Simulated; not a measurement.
## Run report: Ge$_{3}$Si, single-point calculation

System: Ge$_{3}$Si (4 atoms in the cell).
Method: DFT, PBE0, plane waves, PAW.

The structure was built on a prototype by a generator. The run did not end well. The geometry comes from this level: r2SCAN.

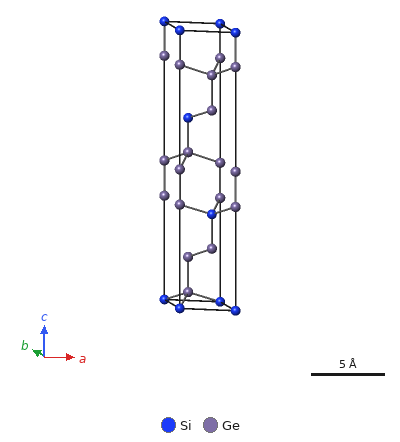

*The structure as given in the input (ball-and-stick view of the cell 3 times as large as that of the calculation, set on its symmetry axes, seen slightly off an axis). An atom can appear more than once, as a periodic image.*

Input file
```yaml
crystal:
  lattice:
    - [1.9838896584, 1.1453992283, 6.4671923426]
    - [-1.9838896584, 1.1453992283, 6.4671923426]
    - [0.0, -2.2907984566, 6.4671923426]
  atoms:
    - { symbol: Si, position: [1.0000856435, 8.56435e-05, 8.56435e-05] }
    - { symbol: Ge, position: [0.5000462168, 0.5000462168, 0.5000462168] }
    - { symbol: Ge, position: [0.3734068926, 0.3734068926, 0.3734068926] }
    - { symbol: Ge, position: [0.8764612472, 0.8764612472, 0.8764612472] }
kpoints:
  mp_grid: { grid: [6, 6, 6] }
  band_path:
    path:
      - [0.0, 0.0, 0.0]
      - [-0.5, -0.5, -0.5]
      - [-0.5, -0.1875784446, -0.8124215554]
      - [-0.1875784446, 0.1875784446, -0.5]
      - [0.0, 0.0, -0.5]
      - [0.0, 0.3437892223, -0.3437892223]
      - [-0.3437892223, 0.0, -0.6562107777]
      - [-0.5, 0.0, -0.5]
      - [0.0, 0.5, 0.5]
    npoints: 1
hamiltonian:
  xc: pbe0
scf:
  occupations: { method: fixed }
  n_extra_bands: 5
output:
  forces: true
  stress: true
  eigenvalues: true
```

Launch command:
```bash
dft run input.yaml --threads 2 --pin off --max-ram 2211MiB --backend cpu --events-out ev --progress --plain --runs-dir out
```

Output
```
Warning: output.stress: scf.convergence.dr2_threshold = 1e-7 eV (the SCF's general default) is looser than the 4e-10 eV advised for a printed stress (1e-10 eV for each atom of the cell: 4). What an SCF threshold leaves in a stress goes as its square root, and in the free energy as the threshold itself, and one threshold admits the most on a small cell: of the crystals measured, under no hybrid functional and no lock of the moments, on runs that ended without the residual-converged pass, on stresses that held no estimate of that error, the worst erred by over 100 MPa in a component at 1e-7 eV an atom and by under 5 at 1e-10. Set scf.convergence.dr2_threshold to 4e-10 eV or tighter. The threshold is an SCF's pass mark: one that does not reach it within its budget of iterations ends unconverged, or closes short of it on a stop that the run arms, and scf.convergence.dr2_threshold's page says what that costs each kind of run
Warning: output.stress: scf.exx.energy_threshold = 1e-6 eV is looser than the 4e-8 eV advised for a stress under a hybrid functional (1e-8 eV for each atom of the cell: 4). Every SCF of the exchange loop can meet its threshold on dr2 while the loop round them stops early: no threshold on dr2 bounds what that leaves in the stress. Set scf.exx.energy_threshold to 4e-8 eV or tighter. The threshold is the loop's pass mark: a loop that does not reach it within its budget of cycles ends unconverged, and scf.exx.energy_threshold's page has the law
basis.fft_grid_basis auto: the FFT boxes are laid along the combinations [[1, 0, -1], [0, 1, -1], [0, 0, 1]] of the cell's own vectors, 3.968, 3.968 and 6.861 Å long. The dense box has 27×27×48 points. Along the cell's own vectors, as sized, it would have 48×48×48, 3.16 times as many. Of the 6 symmetry operations that the crystal satisfies within crystal.symmetry.tolerance (time reversal apart; of a slab, those that keep its plane) the dense box along the cell's own vectors carries 6, and the one as laid loses 4 of those. basis.fft_grid_basis: typed keeps the cell's own vectors: state it where this run's energies or levels are differenced outside the engine with another run's, or held beside a run that keeps those vectors.
scf.n_extra_bands = 5 over 23 filled bands (N_el = 46.0): the run solves 28 bands
Engine: dft, aarch64-unknown-linux-gnu
Pseudopotentials: kind: paw
Pseudopotential: Si, paw, valence charge 4, recommended cutoff 420 eV (normal), Si.paw
Pseudopotential: Ge, paw, valence charge 14, recommended cutoff 420 eV (normal), Ge.paw
Functional definition: PBE0
  parameter a = 0.25
  parameter kappa = 0.804
  parameter beta = 0.06672455060314922
  exchange = (1 - a)*pbe_x(kappa = kappa, mu = beta*pi^2/3) + a*exact_x
  correlation = pbe_c(beta = beta)
davidson cushion auto → on  (no smearing: the cushion is to keep the highest requested band from converging to the state above it; pin scf.eigensolver.cushion to override)
Crystal: 4 atoms, lattice volume = 88.174 Å³
Basis set: ecut = 420 eV, 1731 PW (Γ), FFT grids on a1−a3, a2−a3, a3, exchange–correlation on 54×54×96 points (8 copies of the dense FFT grid, shifted against one another)
Bands: 28, of which v1, the nominal top of the filled ones, is band 23 counted from 1 (22 counted from 0)
Symmetry: 6 space group operations
Space group: R3m (ITA 160), of the structure as read, at distance tolerance 4.5e-5 Å
k-points: 32 of 216 (time reversal used)
Non-local potential: Si, projectors of the file, l = 0: 2, l = 1: 2, l = 2: 2
Non-local potential: Ge, projectors of the file, l = 0: 2, l = 1: 2, l = 2: 3, l = 3: 1
PAW form: soft (Blöchl's): semilocal exchange-correlation on the pseudo side does not see the compensation charge
PAW frozen core: Si, regenerated for the run's functional, and the local potential with it (the file was generated under x = pbe(κ = 0.804, μ = 0.2195149727645171), c = pbe(β = 0.06672455060314922))
PAW frozen core: Ge, regenerated for the run's functional, and the local potential with it (the file was generated under x = pbe(κ = 0.804, μ = 0.2195149727645171), c = pbe(β = 0.06672455060314922))
PAW one-centre angular grid: Si, 110 points (default); XC on 64 Gauss nodes
PAW one-centre angular grid: Ge, 590 points (default); XC on 64 Gauss nodes
Initial density: superposition of atomic densities (neutral atoms: chi_scale 0, normalization atom), corrected by the library's trained network
Initial wavefunctions: pseudopotential atomic-orbital guess
Functional: x = pbe(κ = 0.804, μ = 0.2195149727645171), c = pbe(β = 0.06672455060314922), warm-up for x = 0.75 pbe(κ = 0.804, μ = 0.2195149727645171) + 0.25 exact, c = pbe(β = 0.06672455060314922)
SCF iter   1: F=—  HF=-13520.626767 eV  |F-HF|=—  |Δ(HF+E_count)|=         —  Δρ=1.02e-3  dr2=9.48e-4  ethr=1.77e-3  ⟨swp⟩=6.9  Hψ=3718  notcnv=0
preconditioner: auto → none  [insulator: Δε(μ)=0.384 eV  Ē_g=20.899 eV  n_scr=28 (ndim 8)  ℏωp=26.8 eV  f_vac=0.032]
SCF iter   2: F=—  HF=-13520.627401 eV  |F-HF|=—  |Δ(HF+E_count)|=   6.34e-4  Δρ=4.61e-4  dr2=1.66e-4  ethr=2.06e-6  ⟨swp⟩=5.1  Hψ=3083  notcnv=0  defer=5
SCF iter   3: F=—  HF=-13520.627499 eV  |F-HF|=—  |Δ(HF+E_count)|=   9.81e-5  Δρ=1.62e-4  dr2=6.90e-5  ethr=3.62e-7  ⟨swp⟩=3.5  Hψ=2446  notcnv=0
iter 4 solved again at ethr=1.42e-8 eV; its pass at ethr=1.50e-7 eV (dr2=6.52e-6 eV) is discarded
SCF iter   4: F=-13520.627484 eV  HF=-13520.627487 eV  |F-HF|=3.14e-6  |Δ(HF+E_count)|=   1.19e-5  Δρ=5.99e-5  dr2=6.71e-6  ethr=1.42e-8  ⟨swp⟩=2.9  Hψ=4284  notcnv=0
SCF 1 stopped early in 4 iterations: F = -13520.627484 eV  dr2 = 6.71e-6
  greatest PAW one-centre occupation: 0.998 electrons in one spin orbital (limit 2), on the Ge atom at site 1 (counted from 0), in its partial waves of l = 2
Initial density: handed on by an earlier stage of this run
Initial wavefunctions: those handed on with the density
Functional: x = 0.75 pbe(κ = 0.804, μ = 0.2195149727645171) + 0.25 exact, c = pbe(β = 0.06672455060314922)
Frozen-core exchange: fock
SCF iter   1: F=—  HF=-13523.940345 eV  |F-HF|=—  |Δ(HF+E_count)|=         —  Δρ=1.03e-2  dr2=3.32e-2  ethr=1.46e-7  ⟨swp⟩=8.0  Hψ=5228  notcnv=0
preconditioner: auto → none  [insulator: Δε(μ)=1.464 eV  Ē_g=10.471 eV  n_scr=28 (ndim 8)  ℏωp=15.8 eV  f_vac=0.028]
SCF iter   2: F=—  HF=-13523.915942 eV  |F-HF|=—  |Δ(HF+E_count)|=   2.44e-2  Δρ=3.00e-3  dr2=5.66e-3  ethr=1.46e-7  ⟨swp⟩=5.0  Hψ=3901  notcnv=0
SCF iter   3: F=—  HF=-13523.936811 eV  |F-HF|=—  |Δ(HF+E_count)|=   2.09e-2  Δρ=2.62e-3  dr2=1.98e-3  ethr=1.46e-7  ⟨swp⟩=5.0  Hψ=3948  notcnv=0
SCF iter   4: F=—  HF=-13523.936432 eV  |F-HF|=—  |Δ(HF+E_count)|=   3.79e-4  Δρ=9.36e-4  dr2=3.30e-4  ethr=1.46e-7  ⟨swp⟩=4.0  Hψ=2973  notcnv=0
SCF iter   5: F=—  HF=-13523.937083 eV  |F-HF|=—  |Δ(HF+E_count)|=   6.51e-4  Δρ=2.80e-4  dr2=2.02e-4  ethr=1.46e-7  ⟨swp⟩=4.1  Hψ=3165  notcnv=0
SCF iter   6: F=—  HF=-13523.937079 eV  |F-HF|=—  |Δ(HF+E_count)|=   3.95e-6  Δρ=1.81e-4  dr2=1.91e-4  ethr=1.46e-7  ⟨swp⟩=4.0  Hψ=2947  notcnv=0
SCF iter   7: F=—  HF=-13523.937036 eV  |F-HF|=—  |Δ(HF+E_count)|=   4.34e-5  Δρ=6.79e-5  dr2=2.79e-5  ethr=1.46e-7  ⟨swp⟩=3.1  Hψ=2211  notcnv=0
SCF iter   8: F=-13523.937029 eV  HF=-13523.937030 eV  |F-HF|=9.50e-7  |Δ(HF+E_count)|=   6.13e-6  Δρ=1.45e-5  dr2=4.72e-6  ethr=5.21e-8  ⟨swp⟩=3.5  Hψ=2204  notcnv=0
SCF 2 stopped early in 8 iterations: F = -13523.937029 eV  dr2 = 4.72e-6
  Residual-converged pass: ⟨swp⟩=4.0  Hψ=2739  notcnv=0  max |occ|·‖R‖ = 6.6e-6 eV (tolerance 6.7e-6 eV)  dr2=4.62e-6  dr2_onsite=1.91e-7  max |Δocc| = 0.0e0
```

What the run reported

```json
{"quantity": "outcome", "value": "stopped at the time limit"}
{"quantity": "space group (tolerance 0.01 Å)", "value": "R3m (160)"}
{"quantity": "hardware", "value": "2 threads of Arm Neoverse V2, 24 GiB of memory available, shared host"}
{"quantity": "wall time", "value": "9.7 min (CPU time 19 min)"}
{"quantity": "peak memory", "value": "1.9 GiB"}
```

The run was cut off by its time limit, so the output is incomplete. Warnings of the run: the exchange loop's threshold is looser than advised for the stress; the SCF threshold is looser than advised for the printed stress.
